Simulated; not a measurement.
# States layer by layer in Si/Cu(110)

The density of states of Si/Cu(110), projected onto the atoms of each layer (PBE, 6 × 6 k-points in the plane). Symbols along the top name the layers, the dashed line is the Fermi level. The brightest or darkest 1 % of values share one colour.

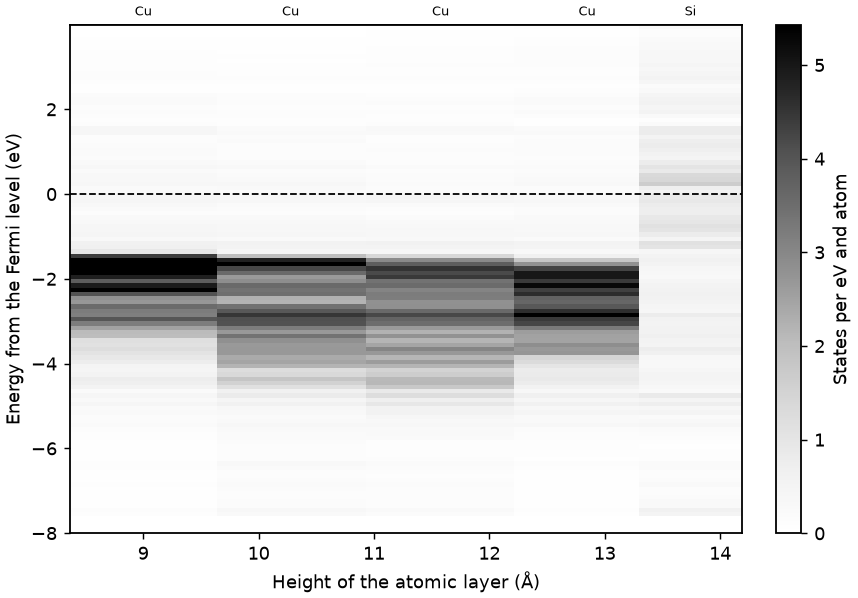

Within 1 eV of the Fermi level the Si layer at 13.7 Å (one atom a cell, where full layers have four) has the most states, 0.93 per eV and atom, and the Cu layers at 11.6 and 12.8 Å the fewest, 0.24. There is one Si atom to 36.9 Å² of surface. Si sits on the upper face alone, in hollows; whether it would rather sit elsewhere isn't told here. The lower face is bare.

Values given without a source come from calculations.

Run time: 9 min on 4 threads of Arm Neoverse V1, shared host (relaxation of atoms and DOS, PBE, Cu16Si, 17 atoms, k-mesh 6×6×1, cutoff 420 eV).
